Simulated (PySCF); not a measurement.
# Run report: GaAs₂H₄O₂, EPR calculation

The run: EPR calculation of GaAs₂H₄O₂, multiplicity 2. Method and program: UKS BP86, def2-TZVP-core on As Ga, pcH-1 on H O, non-relativistic, mean-field spin-orbit, GIAO (PySCF 2.14.0).

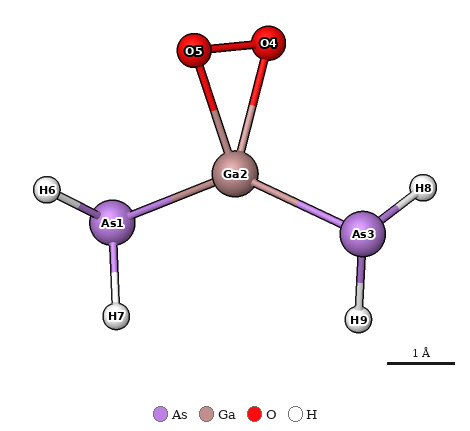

*The structure (ball-and-stick view, seen at a tilt; atoms are numbered from 1 in the order of the input). Sticks mark near contacts.*

Key numbers

```json
{"quantity": "outcome", "value": "converged"}
{"quantity": "total energy", "value": "−6550.280463 hartree"}
{"quantity": "⟨S²⟩", "value": "0.753"}
{"quantity": "isotropic g", "value": "2.0141"}
{"quantity": "hardware", "value": "1 CPU thread, shared host"}
{"quantity": "wall time", "value": "86 s"}
{"quantity": "peak memory", "value": "0.77 GiB"}
```

Input file
```
{"job": {"kind": "epr", "basis": "pcH-1", "xc": "BP86"}, "charge": 0, "multiplicity": 2}
As    -1.324695    -1.731201    -0.750067
Ga     0.267839    -0.112008     0.030983
As     0.371791     2.207553     0.655545
O      1.932214    -0.855965     0.926418
O      2.040354    -1.015235    -0.406677
H     -0.526872    -1.909354    -2.035769
H     -2.211570    -0.644308    -1.350790
H      0.595082     1.790123     2.104708
H     -1.144074     2.270439     0.825700
```

The first line tells a small driver script what to run in PySCF; the rest is the geometry in Å.

Launch command:
```bash
OMP_NUM_THREADS=1 python <driver script> task.json out
```

The program's output
```
UKS, coarse grid
  cycle   1  E = -6549.71807055  |g| = 2.80e+00
  cycle   2  E = -6533.62033887  |g| = 4.25e+00
  cycle   3  E = -6539.96835062  |g| = 4.17e+00
  cycle   4  E = -6545.60800404  |g| = 2.52e+00
  cycle   5  E = -6549.83097225  |g| = 6.70e-01
  cycle   6  E = -6550.07896579  |g| = 5.93e-01
  cycle   7  E = -6550.27089795  |g| = 1.60e-01
  cycle   8  E = -6550.27582626  |g| = 9.33e-02
  cycle   9  E = -6550.27827395  |g| = 5.81e-02
  cycle  10  E = -6550.27820389  |g| = 7.41e-02
  cycle  11  E = -6550.28025570  |g| = 2.08e-02
  cycle  12  E = -6550.28047268  |g| = 6.93e-03
  cycle  13  E = -6550.28050081  |g| = 2.14e-03
  cycle  14  E = -6550.28050182  |g| = 9.42e-04
UKS, final grid
  cycle   1  E = -6550.28046171  |g| = 1.49e-03
  cycle   2  E = -6550.28045834  |g| = 3.11e-03
  cycle   3  E = -6550.28046242  |g| = 9.14e-04
  cycle   4  E = -6550.28046270  |g| = 2.20e-04
  cycle   5  E = -6550.28046271  |g| = 8.12e-05
  cycle   6  E = -6550.28046272  |g| = 2.71e-05
E = -6550.28046272 Eh   <S^2> = 0.7530 (exact 0.7500)
g shifts (ppm)      1          2          3
  rmc          -339       -339       -339
  gc            -16         61         70
  oz_so         792       5775      29824
  total         438       5496      29554
hyperfine (MHz)  atom isotope    a_iso     a_fc   dipolar eigenvalues
    0  75As      -3.62      -3.71     -1.35      0.33      1.02
    1  69Ga      -0.24      -0.91     -7.41      2.14      5.27
    2  75As      -3.70      -3.78     -1.14      0.22      0.92
    3   17O     -17.64     -15.76   -174.51     84.45     90.06
    4   17O     -17.66     -15.78   -175.30     84.80     90.50
    5    1H       0.41       0.41     -1.92     -1.75      3.67
    6    1H      -0.57      -0.56     -0.87     -0.71      1.58
    7    1H       0.17       0.17     -1.86     -1.70      3.56
    8    1H      -0.30      -0.30     -0.86     -0.71      1.57
```

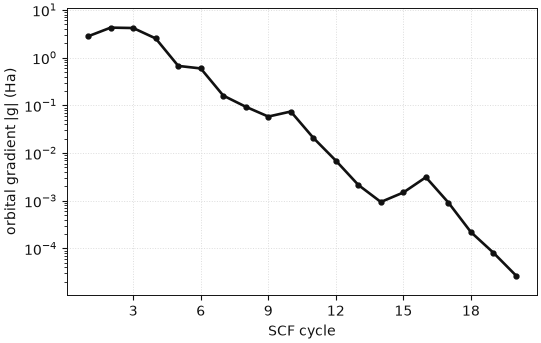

*Convergence of the self-consistent field: orbital gradient |g| against the SCF cycle.*

All cycles printed in the log are drawn one after another.

Hardware: one thread of Intel Xeon 6975P-C. The machine was shared with other jobs.
